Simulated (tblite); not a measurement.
# Run report: C7H13NP (charge +1), geometry relaxation (part 1 of 2)

C7H13NP, charge +1, SMILES CC[P+]1(CC#N)CCC1, computed with GFN2-xTB geometry optimisation, gas phase (tblite 0.8.0).

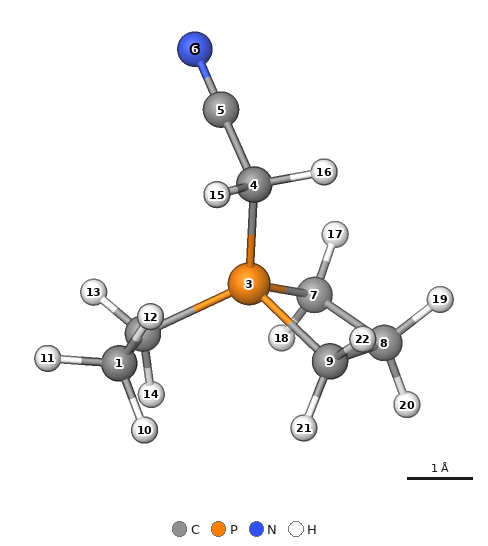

The input geometry (ball-and-stick view, seen at a tilt; atoms are numbered from 1 in the order of the input).

### The input
```
{"job": {"kind": "relax", "xc": "GFN2-xTB", "basis": "xTB"}, "charge": 1, "multiplicity": 1}
C     -2.472000    -0.335600     0.220600
C     -1.445100    -0.387400    -0.902400
P      0.117600     0.141500    -0.155700
C      0.212100     1.851900     0.355900
C      0.363800     2.801100    -0.708300
N      0.500200     3.559400    -1.574200
C      1.554200    -0.614300    -0.895300
C      1.962300    -1.223700     0.436500
C      0.653000    -0.995500     1.140900
H     -2.458200    -1.321200     0.717300
H     -3.455800    -0.066600    -0.213500
H     -2.153000     0.488400     0.904800
H     -1.747000     0.185200    -1.771600
H     -1.330500    -1.477500    -1.174500
H     -0.731300     2.085700     0.943000
H      1.092200     1.957500     1.045700
H      2.284100     0.067500    -1.351600
H      1.249300    -1.393100    -1.638500
H      2.820600    -0.668000     0.849000
H      2.189800    -2.300200     0.425200
H     -0.009800    -1.875000     1.236200
H      0.793100    -0.460600     2.109700
```

The first line tells a small driver script what to run in tblite; the rest is the geometry in Å.

Machine: 1 CPU thread, shared host.

Launched with:
```bash
OMP_NUM_THREADS=1 python <driver script> task.json out
```

### Log
```
step      E/eV     max force
  0    -722.71293    2.776
  1    -722.73009    9.400
  2    -722.93894    2.110
  3    -723.03334    1.010
  4    -723.06940    0.432
  5    -723.12698    1.155
  6    -723.14744    0.716
  7    -723.15943    0.206
  8    -723.16691    0.357
  9    -723.17491    0.446
 10    -723.18229    0.316
 11    -723.19009    0.231
 12    -723.19828    0.289
 13    -723.20822    0.435
 14    -723.22110    0.393
 15    -723.23582    0.301
 16    -723.24671    0.217
 17    -723.25335    0.182
 18    -723.25930    0.193
 19    -723.26501    0.195
 20    -723.27108    0.166
 21    -723.27677    0.143
 22    -723.28158    0.173
 23    -723.28585    0.197
 24    -723.28979    0.147
 25    -723.29332    0.137
 26    -723.29670    0.132
 27    -723.30041    0.173
 28    -723.30460    0.175
 29    -723.30888    0.105
 30    -723.31239    0.108
 31    -723.31496    0.096
 32    -723.31725    0.125
 33    -723.31964    0.120
 34    -723.32182    0.115
 35    -723.32350    0.092
 36    -723.32486    0.081
 37    -723.32617    0.081
 38    -723.32737    0.062
 39    -723.32820    0.055
 40    -723.32869    0.088
 41    -723.32910    0.058
 42    -723.32966    0.053
 43    -723.33034    0.052
 44    -723.33086    0.050
 45    -723.33127    0.055
 46    -723.33165    0.056
 47    -723.33210    0.052
 48    -723.33257    0.044
 49    -723.33296    0.042
 50    -723.33328    0.039
 51    -723.33357    0.042
 52    -723.33386    0.055
 53    -723.33416    0.058
 54    -723.33450    0.042
 55    -723.33491    0.043
 56    -723.33544    0.057
 57    -723.33610    0.062
 58    -723.33678    0.068
 59    -723.33736    0.057
 60    -723.33781    0.056
 61    -723.33819    0.094
 62    -723.33857    0.063
 63    -723.33898    0.044
 64    -723.33927    0.031
 65    -723.33945    0.039
 66    -723.33963    0.050
 67    -723.33986    0.048
 68    -723.34015    0.038
 69    -723.34044    0.038
 70    -723.34067    0.037
 71    -723.34088    0.033
 72    -723.34114    0.038
 73    -723.34149    0.047
 74    -723.34193    0.054
 75    -723.34242    0.051
 76    -723.34295    0.069
 77    -723.34360    0.065
 78    -723.34434    0.060
 79    -723.34511    0.056
 80    -723.34558    0.046
 81    -723.34595    0.049
 82    -723.34622    0.048
 83    -723.34650    0.036
 84    -723.34675    0.031
 85    -723.34688    0.031
 86    -723.34699    0.023
 87    -723.34709    0.026
 88    -723.34722    0.022
 89    -723.34738    0.028
 90    -723.34753    0.024
 91    -723.34767    0.036
 92    -723.34782    0.040
 93    -723.34803    0.040
 94    -723.34834    0.050
 95    -723.34876    0.060
 96    -723.34922    0.052
 97    -723.34969    0.127
 98    -723.35032    0.066
 99    -723.35153    0.075
100    -723.35251    0.103
101    -723.35301    0.075
102    -723.35351    0.044
103    -723.35399    0.055
104    -723.35461    0.055
105    -723.35502    0.036
106    -723.35524    0.065
107    -723.35540    0.026
108    -723.35558    0.023
109    -723.35567    0.101
110    -723.35576    0.018
111    -723.35582    0.022
112    -723.35595    0.026
113    -723.35600    0.019
114    -723.35609    0.020
115    -723.35619    0.024
116    -723.35636    0.036
117    -723.35655    0.035
118    -723.35673    0.026
119    -723.35685    0.027
120    -723.35696    0.026
121    -723.35708    0.023
122    -723.35722    0.022
123    -723.35735    0.018
124    -723.35743    0.015
125    -723.35746    0.012
126    -723.35749    0.009
```

### Trajectory as extended XYZ (Å, eV, eV/Å), 10 of the 127 frames kept, from step=0 to step=126
```
22
Properties=species:S:1:pos:R:3:forces:R:3 step=0 energy=-722.71293
C    -2.4720   -0.3356    0.2206   -0.1980   0.6300   0.1170
C    -1.4451   -0.3874   -0.9024    0.0280  -1.1700  -0.1560
P     0.1176    0.1415   -0.1557   -0.8640  -0.8050  -0.6310
C     0.2121    1.8519    0.3559   -0.1850   0.8670   1.4120
C     0.3638    2.8011   -0.7083    0.2670   1.6840  -2.1910
N     0.5002    3.5594   -1.5742   -0.2990  -1.6210   1.8120
C     1.5542   -0.6143   -0.8953    0.9690  -0.2940  -1.9130
C     1.9623   -1.2237    0.4365    1.1260  -0.8140   0.0080
C     0.6530   -0.9955    1.1409   -0.9080   0.7580   2.0060
H    -2.4582   -1.3212    0.7173   -0.4800   0.8290   0.0640
H    -3.4558   -0.0666   -0.2135    0.4580  -0.4620   0.6400
H    -2.1530    0.4884    0.9048   -0.7200  -0.7680  -0.0530
H    -1.7470    0.1852   -1.7716    0.1610   0.1260  -0.1770
H    -1.3305   -1.4775   -1.1745    0.1560   1.0640  -0.2110
H    -0.7313    2.0857    0.9430    0.8210  -0.0640  -0.4460
H     1.0922    1.9575    1.0457   -0.5220  -0.0530  -0.3410
H     2.2841    0.0675   -1.3516   -0.0800  -0.3060  -0.0750
H     1.2493   -1.3931   -1.6385    0.2550   0.6600   0.3450
H     2.8206   -0.6680    0.8490   -0.3850  -0.3950   0.1200
H     2.1898   -2.3002    0.4252    0.3260   0.4360  -0.2330
H    -0.0098   -1.8750    1.2362    0.4520   0.4180   0.1550
H     0.7931   -0.4606    2.1097   -0.3790  -0.7180  -0.2530
22
Properties=species:S:1:pos:R:3:forces:R:3 step=14 energy=-723.22110
C    -2.5582   -0.3315    0.2273   -0.0010   0.0710   0.0240
C    -1.4974   -0.3742   -0.8654    0.3010   0.0660  -0.1620
P     0.1175    0.0964   -0.1604    0.1460   0.0030   0.0090
C     0.2197    1.8605    0.3566    0.0110  -0.0900  -0.0140
C     0.3640    2.7669   -0.7623   -0.0680  -0.2750   0.2720
N     0.4757    3.4953   -1.6280    0.0350   0.1370  -0.2940
C     1.6360   -0.6079   -0.9237   -0.0520   0.0220  -0.0690
C     2.0160   -1.2367    0.4422   -0.0050  -0.0390  -0.0750
C     0.6785   -0.9964    1.1905   -0.0110   0.0660   0.0110
H    -2.5948   -1.2632    0.7794    0.0110  -0.0770   0.0520
H    -3.5385   -0.1449   -0.1891   -0.1540  -0.0700  -0.1420
H    -2.3561    0.4721    0.9269   -0.0360   0.1220   0.1790
H    -1.7116    0.2895   -1.7023   -0.1220   0.1880  -0.0460
H    -1.3634   -1.3731   -1.2817   -0.0840  -0.1420  -0.0100
H    -0.6889    2.1219    0.9152    0.0690  -0.0090  -0.0130
H     1.0921    1.9568    1.0158   -0.0280   0.0320  -0.0260
H     2.3766    0.0491   -1.3781   -0.0940   0.1650   0.1420
H     1.3737   -1.3510   -1.6797   -0.0550  -0.0420   0.0590
H     2.8519   -0.7151    0.9102   -0.0970  -0.0610  -0.0210
H     2.2743   -2.2872    0.3522    0.0730  -0.0510   0.0740
H     0.0473   -1.8829    1.2876    0.1530   0.0380  -0.0170
H     0.7753   -0.5251    2.1662    0.0080  -0.0530   0.0670
22
Properties=species:S:1:pos:R:3:forces:R:3 step=28 energy=-723.30460
C    -2.6211   -0.3102    0.2158   -0.0110   0.0200  -0.0090
C    -1.5130   -0.2738   -0.8448   -0.1730  -0.0280   0.0060
P     0.1183    0.0509   -0.0967   -0.1190  -0.0080  -0.0340
C     0.2522    1.8192    0.3546   -0.0030   0.0000   0.0450
C     0.3511    2.6416   -0.8300   -0.0150  -0.0680  -0.0050
N     0.4407    3.2845   -1.7661   -0.0130  -0.0170  -0.0690
C     1.6342   -0.5840   -0.8928    0.0310   0.0150  -0.0130
C     2.0538   -1.2443    0.4483    0.0270  -0.0230   0.0040
C     0.7288   -1.0488    1.2340    0.0250   0.0220  -0.0490
H    -2.5694   -1.2286    0.7999   -0.0040   0.0830  -0.0290
H    -3.5917   -0.2730   -0.2774    0.0760  -0.0710   0.0310
H    -2.5784    0.5356    0.9024    0.0540  -0.0220  -0.0720
H    -1.7041    0.5076   -1.5903    0.0600   0.0050   0.0600
H    -1.4713   -1.2325   -1.3704    0.0640   0.0220   0.0050
H    -0.6380    2.1040    0.9224   -0.0310   0.0630   0.0700
H     1.1428    1.9742    0.9694    0.0570  -0.0140   0.0660
H     2.3038    0.1831   -1.2756    0.0920   0.0370   0.0140
H     1.4491   -1.2926   -1.6981   -0.0790  -0.0580   0.0200
H     2.8951   -0.7271    0.9032   -0.0340   0.0590   0.0640
H     2.3342   -2.2896    0.3564    0.0010  -0.0450  -0.0830
H     0.1439   -1.9666    1.3084    0.0190   0.0460   0.0120
H     0.8286   -0.6102    2.2265   -0.0240  -0.0190  -0.0340
22
Properties=species:S:1:pos:R:3:forces:R:3 step=42 energy=-723.32966
C    -2.6223   -0.3014    0.2000   -0.0060  -0.0120   0.0000
C    -1.5178   -0.2422   -0.8545    0.0250   0.0100   0.0460
P     0.1021    0.0526   -0.0701    0.0310   0.0200   0.0310
C     0.2594    1.8159    0.4030    0.0080   0.0040   0.0040
C     0.3360    2.5610   -0.8355   -0.0020  -0.0060   0.0260
N     0.3986    3.1004   -1.8376   -0.0100   0.0000  -0.0070
C     1.6238   -0.5504   -0.8804    0.0110  -0.0140  -0.0060
C     2.0550   -1.2353    0.4449    0.0020   0.0130  -0.0140
C     0.7271   -1.0734    1.2337    0.0260  -0.0030  -0.0170
H    -2.5135   -1.1765    0.8370    0.0170   0.0030   0.0030
H    -3.5880   -0.3627   -0.2928   -0.0340  -0.0170  -0.0100
H    -2.6279    0.5852    0.8303   -0.0070   0.0240  -0.0040
H    -1.6849    0.5785   -1.5592   -0.0080   0.0100  -0.0350
H    -1.4625   -1.1750   -1.4217    0.0080  -0.0160   0.0210
H    -0.6032    2.1486    0.9901    0.0230  -0.0190  -0.0030
H     1.1765    1.9582    0.9849   -0.0120   0.0120  -0.0080
H     2.2987    0.2135   -1.2644    0.0020  -0.0030   0.0000
H     1.4120   -1.2591   -1.6807    0.0060  -0.0130  -0.0100
H     2.8783   -0.7096    0.9249   -0.0150   0.0030  -0.0100
H     2.3583   -2.2715    0.3112   -0.0270   0.0150   0.0210
H     0.1560   -1.9983    1.3078   -0.0050   0.0240  -0.0130
H     0.8279   -0.6390    2.2282   -0.0310  -0.0360  -0.0160
22
Properties=species:S:1:pos:R:3:forces:R:3 step=56 energy=-723.33544
C    -2.6199   -0.2895    0.2006   -0.0110   0.0020   0.0010
C    -1.5045   -0.2363   -0.8435   -0.0040   0.0120  -0.0170
P     0.1127    0.0721   -0.0642    0.0160  -0.0130  -0.0420
C     0.2784    1.8304    0.4212   -0.0030  -0.0010  -0.0220
C     0.3241    2.5646   -0.8253   -0.0140   0.0100  -0.0300
N     0.3583    3.0737   -1.8449   -0.0050   0.0080   0.0470
C     1.6225   -0.5521   -0.8832    0.0120   0.0150  -0.0280
C     2.0503   -1.2327    0.4432    0.0190   0.0060  -0.0090
C     0.7168   -1.0805    1.2175   -0.0160  -0.0230   0.0220
H    -2.4799   -1.1277    0.8801    0.0040   0.0030   0.0040
H    -3.5756   -0.4194   -0.3010    0.0030  -0.0060   0.0080
H    -2.6769    0.6243    0.7896    0.0150   0.0040  -0.0460
H    -1.6742    0.5617   -1.5750   -0.0140  -0.0140   0.0080
H    -1.4302   -1.1854   -1.3844   -0.0170   0.0200   0.0240
H    -0.5783    2.1476    1.0243    0.0170   0.0200  -0.0010
H     1.2042    1.9813    0.9861   -0.0100  -0.0060  -0.0090
H     2.3067    0.1987   -1.2741    0.0140   0.0230  -0.0110
H     1.4014   -1.2635   -1.6787   -0.0250  -0.0030  -0.0020
H     2.8625   -0.6942    0.9249    0.0260   0.0070   0.0280
H     2.3624   -2.2662    0.3181    0.0080  -0.0120   0.0050
H     0.1346   -1.9996    1.2395   -0.0260  -0.0480   0.0160
H     0.7942   -0.6879    2.2283    0.0120  -0.0040   0.0520
```
